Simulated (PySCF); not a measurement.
# C3H8BP: core binding energies at several levels of theory, part 3 of 4

PySCF 2.14.0. Atoms count from 0. The steps go on from the part before.

## (8) Core holes by ΔSCF: SCAN, X2C

What the job is given:

```
{"job": {"kind": "xps", "basis": "pcX-1"}, "charge": 0, "multiplicity": 1}
C      2.362775     0.434757     0.333940
C      1.476116    -0.392117     0.258875
C      0.350477    -1.304979     0.164410
B     -0.940365    -0.666466    -0.600180
P     -1.294267     1.117107     0.099546
H      3.177224     1.130862     0.403431
H      0.081747    -1.651395     1.177574
H      0.651163    -2.207919    -0.393928
H     -0.765783    -0.404960    -1.783098
H     -1.995967    -1.252458    -0.402928
H     -2.429744     1.750824    -0.456882
H     -0.305070     2.109520    -0.091728
H     -1.560215     1.286387     1.482085
```

Method: delta-SCF UKS SCAN, pcX-1 on the ionised atom, pcseg-1 elsewhere, spin-free X2C.

Output:

```text
ground state, core basis on atom 0 (C), 124 functions
  cycle   1  E = -485.84095427  |g| = 5.06e-01
  cycle   2  E = -485.77942884  |g| = 6.57e-01
  cycle   3  E = -485.91434800  |g| = 2.06e-01
  cycle   4  E = -485.92466879  |g| = 6.76e-02
  cycle   5  E = -485.92577838  |g| = 1.71e-02
  cycle   6  E = -485.92585586  |g| = 4.05e-03
  cycle   7  E = -485.92585953  |g| = 9.55e-04
  cycle   8  E = -485.92585952  |g| = 2.35e-04
  E(ground) = -485.95408178 Eh
hole in C 1s of atom 0
  cycle   1  E = -474.70861475  |g| = 1.50e+00
  cycle   2  E = -473.11530197  |g| = 2.14e+00
  cycle   3  E = -475.09439146  |g| = 5.47e-01
  cycle   4  E = -475.21419132  |g| = 3.21e-01
  cycle   5  E = -475.27833585  |g| = 8.47e-02
  cycle   6  E = -475.28184225  |g| = 2.09e-02
  cycle   7  E = -475.28208381  |g| = 1.67e-02
  cycle   8  E = -475.28230822  |g| = 7.95e-03
  cycle   9  E = -475.28242019  |g| = 4.33e-03
  cycle  10  E = -475.28246734  |g| = 1.84e-03
  cycle  11  E = -475.28246881  |g| = 6.76e-04
  cycle  12  E = -475.28246957  |g| = 1.90e-04
  E(ion) = -475.30966601 Eh   <S^2> = 0.8185   hole on atom = 1.000   binding energy = 289.649 eV
ground state, core basis on atom 1 (C), 124 functions
  cycle   1  E = -485.92412708  |g| = 6.27e-02
  cycle   2  E = -485.91736674  |g| = 1.72e-01
  cycle   3  E = -485.92505471  |g| = 8.42e-03
  cycle   4  E = -485.92506967  |g| = 4.69e-03
  cycle   5  E = -485.92507500  |g| = 5.55e-04
  cycle   6  E = -485.92507624  |g| = 2.00e-04
  E(ground) = -485.95339791 Eh
hole in C 1s of atom 1
  cycle   1  E = -474.69003885  |g| = 1.51e+00
  cycle   2  E = -473.62408648  |g| = 2.00e+00
  cycle   3  E = -474.91664498  |g| = 8.47e-01
  cycle   4  E = -475.16645922  |g| = 3.76e-01
  cycle   5  E = -475.24224988  |g| = 1.34e-01
  cycle   6  E = -475.25425856  |g| = 3.13e-02
  cycle   7  E = -475.25517732  |g| = 1.30e-02
  cycle   8  E = -475.25555873  |g| = 8.84e-03
  cycle   9  E = -475.25588005  |g| = 5.24e-03
  cycle  10  E = -475.25598266  |g| = 2.47e-03
  cycle  11  E = -475.25599482  |g| = 1.08e-03
  cycle  12  E = -475.25599768  |g| = 5.12e-04
  cycle  13  E = -475.25599683  |g| = 2.08e-04
  E(ion) = -475.28335182 Eh   <S^2> = 0.8673   hole on atom = 1.000   binding energy = 290.347 eV
ground state, core basis on atom 2 (C), 124 functions
  cycle   1  E = -485.92339950  |g| = 4.65e-02
  cycle   2  E = -485.92181224  |g| = 8.94e-02
  cycle   3  E = -485.92373678  |g| = 2.43e-02
  cycle   4  E = -485.92389065  |g| = 4.31e-03
  cycle   5  E = -485.92389547  |g| = 9.49e-04
  cycle   6  E = -485.92389457  |g| = 1.62e-04
  E(ground) = -485.95149824 Eh
hole in C 1s of atom 2
  cycle   1  E = -474.68996019  |g| = 1.51e+00
  cycle   2  E = -473.87450548  |g| = 1.86e+00
  cycle   3  E = -475.01369056  |g| = 6.79e-01
  cycle   4  E = -475.11967790  |g| = 4.98e-01
  cycle   5  E = -475.25288582  |g| = 6.81e-02
  cycle   6  E = -475.25496356  |g| = 2.24e-02
  cycle   7  E = -475.25526236  |g| = 5.03e-03
  cycle   8  E = -475.25529071  |g| = 3.00e-03
  cycle   9  E = -475.25530529  |g| = 1.92e-03
  cycle  10  E = -475.25531735  |g| = 1.24e-03
  cycle  11  E = -475.25532340  |g| = 8.10e-04
  cycle  12  E = -475.25532636  |g| = 4.81e-04
  E(ion) = -475.28245217 Eh   <S^2> = 0.7704   hole on atom = 1.000   binding energy = 290.320 eV
ground state, core basis on atom 3 (B), 124 functions
  cycle   1  E = -485.92147761  |g| = 3.42e-02
  cycle   2  E = -485.92106723  |g| = 4.75e-02
  cycle   3  E = -485.92159448  |g| = 1.99e-02
  cycle   4  E = -485.92169131  |g| = 6.76e-03
  cycle   5  E = -485.92170364  |g| = 7.15e-04
  cycle   6  E = -485.92170396  |g| = 2.02e-04
  E(ground) = -485.95083137 Eh
hole in B 1s of atom 3
  cycle   1  E = -478.36310624  |g| = 1.18e+00
  cycle   2  E = -477.35296653  |g| = 1.69e+00
  cycle   3  E = -478.69064567  |g| = 4.11e-01
  cycle   4  E = -478.68484355  |g| = 4.31e-01
  cycle   5  E = -478.78234484  |g| = 1.22e-01
  cycle   6  E = -478.79047205  |g| = 2.05e-02
  cycle   7  E = -478.79072003  |g| = 6.09e-03
  cycle   8  E = -478.79075612  |g| = 2.78e-03
  cycle   9  E = -478.79076530  |g| = 1.52e-03
  cycle  10  E = -478.79076877  |g| = 8.66e-04
  cycle  11  E = -478.79077149  |g| = 4.25e-04
  E(ion) = -478.82154971 Eh   <S^2> = 0.7745   hole on atom = 1.000   binding energy = 193.998 eV
ground state, core basis on atom 4 (P), 136 functions
  cycle   1  E = -486.03949611  |g| = 2.13e-01
  cycle   2  E = -486.03952386  |g| = 3.03e-02
  cycle   3  E = -486.03946853  |g| = 3.53e-02
  cycle   4  E = -486.03980196  |g| = 8.00e-03
  cycle   5  E = -486.03980889  |g| = 6.86e-03
  cycle   6  E = -486.03982186  |g| = 3.81e-04
  E(ground) = -486.03653290 Eh
hole in P 1s of atom 4
  cycle   1  E = -405.82015551  |g| = 4.71e+00
  cycle   2  E = -401.98588307  |g| = 2.78e+00
  cycle   3  E = -386.70122130  |g| = 4.25e+00
  cycle   4  E = -406.42862331  |g| = 8.76e-01
  cycle   5  E = -406.89984661  |g| = 2.76e-01
  cycle   6  E = -406.92805075  |g| = 2.23e-01
  cycle   7  E = -406.94547890  |g| = 1.42e-01
  cycle   8  E = -406.95618883  |g| = 3.36e-02
  cycle   9  E = -406.95683217  |g| = 9.94e-03
  cycle  10  E = -406.95689474  |g| = 1.99e-03
  cycle  11  E = -406.95689643  |g| = 6.31e-04
  cycle  12  E = -406.95689620  |g| = 2.04e-04
  E(ion) = -406.95588092 Eh   <S^2> = 0.7520   hole on atom = 1.000   binding energy = 2151.894 eV
hole in P 2p of atom 4
  cycle   1  E = -480.55456820  |g| = 1.38e+00
  cycle   2  E = -476.60856523  |g| = 2.11e+00
  cycle   3  E = -479.08432628  |g| = 1.72e+00
  cycle   4  E = -480.78645144  |g| = 4.24e-01
  cycle   5  E = -480.87021531  |g| = 3.06e-01
  cycle   6  E = -480.91181351  |g| = 2.05e-01
  cycle   7  E = -480.92808693  |g| = 1.06e-01
  cycle   8  E = -480.93441127  |g| = 1.44e-02
  cycle   9  E = -480.93453715  |g| = 4.45e-03
  cycle  10  E = -480.93454936  |g| = 1.14e-03
  cycle  11  E = -480.93455072  |g| = 5.32e-04
  cycle  12  E = -480.93455104  |g| = 2.18e-04
  E(ion) = -480.94235946 Eh   <S^2> = 0.7531   hole on atom = 1.002   binding energy = 138.620 eV
  2p3/2 = 138.397 eV   2p1/2 = 139.285 eV
```

It took 37 s on 1 thread of Arm Neoverse V1, shared host; peak memory 0.5 GiB.

The holes in one table. −ε is the ground-state orbital energy:

| hole | stands for | environment | ΔSCF (eV; 2p as the shell's mean) | −ε (eV) | ⟨S²⟩ |
| --- | --- | --- | --- | --- | --- |
| C1s on C0 | C0 | terminal alkyne carbon | 289.65 | 272.9 | 0.819 |
| C1s on C1 | C1 | alkyne carbon | 290.35 (doubtful) | 273.3 | 0.867 |
| C1s on C2 | C2 | propargylic sp3 CH2 bonded to B | 290.32 | 273.3 | 0.770 |
| B1s on B3 | B3 | boron bonded to C, P, 2 H | 194.00 | 178.7 | 0.775 |
| P1s on P4 | P4 | phosphorus bonded to B, 3 H | 2151.89 | 2094.4 | 0.752 |
| P2p on P4 | P4 | phosphorus bonded to B, 3 H | 138.69 | 127.4 | 0.753 |

Doubtful: the ion did not converge, its hole moved, or its ⟨S²⟩ is well above 0.75.

With the spin-orbit splitting: P4 2p3/2 138.40, 2p1/2 139.29 eV. The table gives each 2p level as the mean over the whole 2p shell (two parts 2p3/2, one part 2p1/2), which differs a little from the single hole in the log.

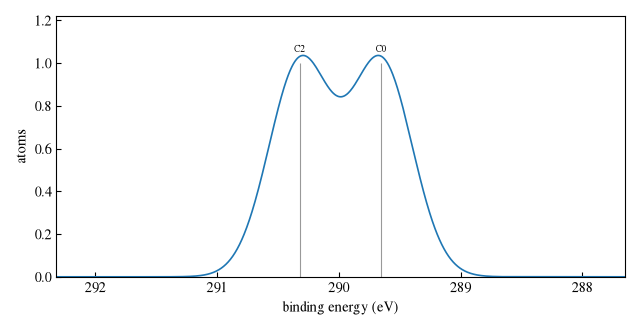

The C1s photoelectron lines, weighted by the number of atoms. Only 2 of the 3 C atoms are covered by sound results. Lines are broadened to a width of 0.60 eV (Gaussian).

## (9) Core holes by ΔSCF: SCAN, X2C

The job, as its differences from that of step 8:

```diff
@@ -1,2 +1,2 @@
-{"job": {"kind": "xps", "basis": "pcX-1"}, "charge": 0, "multiplicity": 1}
+{"job": {"kind": "xps", "basis": "def2-TZVP"}, "charge": 0, "multiplicity": 1}
 C      2.362775     0.434757     0.333940
```

With the program's defaults for keys left out, this is: delta-SCF UKS SCAN, def2-TZVP on the ionised atom, pcseg-1 elsewhere, spin-free X2C.

Output:

```text
ground state, core basis on atom 0 (C), 131 functions
  cycle   1  E = -485.85578196  |g| = 5.16e-01
  cycle   2  E = -485.78496412  |g| = 6.86e-01
  cycle   3  E = -485.93313130  |g| = 2.08e-01
  cycle   4  E = -485.94374132  |g| = 6.44e-02
  cycle   5  E = -485.94477436  |g| = 1.40e-02
  cycle   6  E = -485.94482613  |g| = 4.35e-03
  cycle   7  E = -485.94483087  |g| = 1.01e-03
  cycle   8  E = -485.94483216  |g| = 2.68e-04
  E(ground) = -485.97361994 Eh
hole in C 1s of atom 0
  cycle   1  E = -474.72573696  |g| = 1.47e+00
  cycle   2  E = -473.02516677  |g| = 2.04e+00
  cycle   3  E = -475.06106733  |g| = 5.89e-01
  cycle   4  E = -475.23171123  |g| = 2.89e-01
  cycle   5  E = -475.28155729  |g| = 1.01e-01
  cycle   6  E = -475.28643386  |g| = 2.79e-02
  cycle   7  E = -475.28681739  |g| = 1.90e-02
  cycle   8  E = -475.28711184  |g| = 7.65e-03
  cycle   9  E = -475.28724311  |g| = 4.79e-03
  cycle  10  E = -475.28730809  |g| = 2.31e-03
  cycle  11  E = -475.28731263  |g| = 7.96e-04
  cycle  12  E = -475.28731371  |g| = 3.02e-04
  E(ion) = -475.31482605 Eh   <S^2> = 0.8166   hole on atom = 1.000   binding energy = 290.041 eV
ground state, core basis on atom 1 (C), 131 functions
  cycle   1  E = -485.94520538  |g| = 3.75e-02
  cycle   2  E = -485.94296690  |g| = 9.89e-02
  cycle   3  E = -485.94554925  |g| = 9.33e-03
  cycle   4  E = -485.94557258  |g| = 1.71e-03
  cycle   5  E = -485.94557269  |g| = 4.62e-04
  E(ground) = -485.97456930 Eh
hole in C 1s of atom 1
  cycle   1  E = -474.71016530  |g| = 1.47e+00
  cycle   2  E = -473.67434803  |g| = 1.85e+00
  cycle   3  E = -474.86197301  |g| = 9.11e-01
  cycle   4  E = -475.19633569  |g| = 3.16e-01
  cycle   5  E = -475.24726363  |g| = 1.44e-01
  cycle   6  E = -475.26120546  |g| = 2.97e-02
  cycle   7  E = -475.26199738  |g| = 1.26e-02
  cycle   8  E = -475.26237075  |g| = 8.45e-03
  cycle   9  E = -475.26264699  |g| = 5.34e-03
  cycle  10  E = -475.26276371  |g| = 2.63e-03
  cycle  11  E = -475.26278292  |g| = 1.37e-03
  cycle  12  E = -475.26278744  |g| = 8.60e-04
  cycle  13  E = -475.26278912  |g| = 4.92e-04
  E(ion) = -475.29049359 Eh   <S^2> = 0.8596   hole on atom = 1.000   binding energy = 290.729 eV
ground state, core basis on atom 2 (C), 131 functions
  cycle   1  E = -485.94115499  |g| = 2.70e-02
  cycle   2  E = -485.94047237  |g| = 5.69e-02
  cycle   3  E = -485.94128524  |g| = 1.27e-02
  cycle   4  E = -485.94132676  |g| = 2.69e-03
  cycle   5  E = -485.94132979  |g| = 5.32e-04
  cycle   6  E = -485.94132890  |g| = 1.37e-04
  E(ground) = -485.96934348 Eh
hole in C 1s of atom 2
  cycle   1  E = -474.70636597  |g| = 1.47e+00
  cycle   2  E = -473.88226670  |g| = 1.76e+00
  cycle   3  E = -474.97261799  |g| = 7.32e-01
  cycle   4  E = -475.13636604  |g| = 4.77e-01
  cycle   5  E = -475.25701351  |g| = 6.85e-02
  cycle   6  E = -475.25919503  |g| = 2.26e-02
  cycle   7  E = -475.25949751  |g| = 5.34e-03
  cycle   8  E = -475.25952811  |g| = 3.24e-03
  cycle   9  E = -475.25954242  |g| = 1.91e-03
  cycle  10  E = -475.25955282  |g| = 1.27e-03
  cycle  11  E = -475.25956015  |g| = 8.35e-04
  cycle  12  E = -475.25956413  |g| = 5.06e-04
  cycle  13  E = -475.25956567  |g| = 2.23e-04
  E(ion) = -475.28669946 Eh   <S^2> = 0.7697   hole on atom = 1.000   binding energy = 290.690 eV
ground state, core basis on atom 3 (B), 131 functions
  cycle   1  E = -485.93446233  |g| = 3.22e-02
  cycle   2  E = -485.93424535  |g| = 3.82e-02
  cycle   3  E = -485.93465614  |g| = 1.10e-02
  cycle   4  E = -485.93468034  |g| = 6.92e-03
  cycle   5  E = -485.93469363  |g| = 5.72e-04
  cycle   6  E = -485.93469257  |g| = 1.59e-04
  E(ground) = -485.96375464 Eh
hole in B 1s of atom 3
  cycle   1  E = -478.37262664  |g| = 1.16e+00
  cycle   2  E = -477.47088459  |g| = 1.54e+00
  cycle   3  E = -478.66763883  |g| = 4.50e-01
  cycle   4  E = -478.68842345  |g| = 4.23e-01
  cycle   5  E = -478.78240041  |g| = 1.09e-01
  cycle   6  E = -478.78889843  |g| = 2.04e-02
  cycle   7  E = -478.78915319  |g| = 5.76e-03
  cycle   8  E = -478.78919098  |g| = 2.80e-03
  cycle   9  E = -478.78920127  |g| = 1.56e-03
  cycle  10  E = -478.78920534  |g| = 8.58e-04
  cycle  11  E = -478.78920781  |g| = 4.00e-04
  E(ion) = -478.82046564 Eh   <S^2> = 0.7719   hole on atom = 1.000   binding energy = 194.379 eV
ground state, core basis on atom 4 (P), 133 functions
  cycle   1  E = -485.96207968  |g| = 2.62e-02
  cycle   2  E = -485.96196689  |g| = 3.05e-02
  cycle   3  E = -485.96226289  |g| = 8.95e-03
  cycle   4  E = -485.96226846  |g| = 7.48e-03
  cycle   5  E = -485.96228273  |g| = 6.23e-04
  cycle   6  E = -485.96228411  |g| = 1.95e-04
  E(ground) = -485.96057728 Eh
hole in P 1s of atom 4
  cycle   1  E = -405.72400082  |g| = 3.19e+00
  cycle   2  E = -401.46931957  |g| = 2.63e+00
  cycle   3  E = -389.63063085  |g| = 3.38e+00
  cycle   4  E = -406.52845611  |g| = 5.30e-01
  cycle   5  E = -406.66782884  |g| = 3.06e-01
  cycle   6  E = -406.69659204  |g| = 2.51e-01
  cycle   7  E = -406.72119593  |g| = 1.54e-01
  cycle   8  E = -406.73385555  |g| = 3.42e-02
  cycle   9  E = -406.73455028  |g| = 9.10e-03
  cycle  10  E = -406.73459718  |g| = 1.77e-03
  cycle  11  E = -406.73460013  |g| = 7.19e-04
  cycle  12  E = -406.73459988  |g| = 2.35e-04
  E(ion) = -406.73503783 Eh   <S^2> = 0.7519   hole on atom = 1.000   binding energy = 2155.837 eV
hole in P 2p of atom 4
  cycle   1  E = -480.47630195  |g| = 1.33e+00
  cycle   2  E = -476.12522138  |g| = 2.20e+00
  cycle   3  E = -480.01273677  |g| = 1.10e+00
  cycle   4  E = -480.77166976  |g| = 3.08e-01
  cycle   5  E = -480.74990787  |g| = 4.04e-01
  cycle   6  E = -480.84208886  |g| = 1.38e-01
  cycle   7  E = -480.85141832  |g| = 4.02e-02
  cycle   8  E = -480.85233046  |g| = 1.02e-02
  cycle   9  E = -480.85239689  |g| = 2.01e-03
  cycle  10  E = -480.85239950  |g| = 7.87e-04
  cycle  11  E = -480.85240056  |g| = 2.72e-04
  E(ion) = -480.86276728 Eh   <S^2> = 0.7531   hole on atom = 1.002   binding energy = 138.718 eV
  2p3/2 = 138.508 eV   2p1/2 = 139.384 eV
```

Wall time 43 s (1 thread of Arm Neoverse V1, shared host); peak memory 0.5 GiB.

Binding energies by hole, beside the orbital energy of the ground state; the difference holds orbital relaxation and, for a density functional, its self-interaction error:

```csv
hole,stands for,environment,ΔSCF (eV; 2p as the shell's mean),−ε (eV),⟨S²⟩
C1s on C0,C0,terminal alkyne carbon,290.04,272.9,0.817
C1s on C1,C1,alkyne carbon,290.73 (doubtful),273.3,0.860
C1s on C2,C2,propargylic sp3 CH2 bonded to B,290.69,273.3,0.770
B1s on B3,B3,"boron bonded to C, P, 2 H",194.38,178.8,0.772
P1s on P4,P4,"phosphorus bonded to B, 3 H",2155.84,2095.4,0.752
P2p on P4,P4,"phosphorus bonded to B, 3 H",138.80,127.5,0.753
```

Doubtful: the ion did not converge, its hole moved, or its ⟨S²⟩ is well above 0.75.

With the spin-orbit splitting: P4 2p3/2 138.51, 2p1/2 139.38 eV. The table gives each 2p level as the mean over the whole 2p shell (two parts 2p3/2, one part 2p1/2), which differs a little from the single hole in the log.

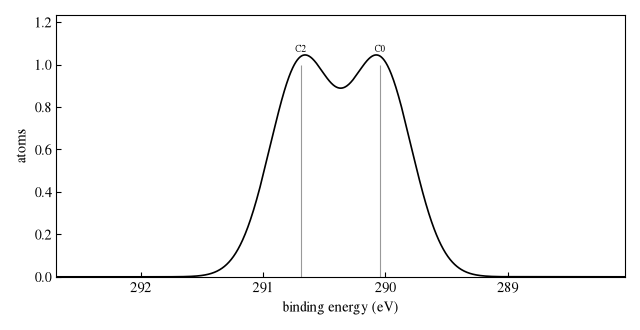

The C1s photoelectron lines, weighted by the number of atoms. Only 2 of the 3 C atoms are covered by sound results. Lines are broadened to a width of 0.60 eV (Gaussian).

(Part 3 of 4 ends here.)
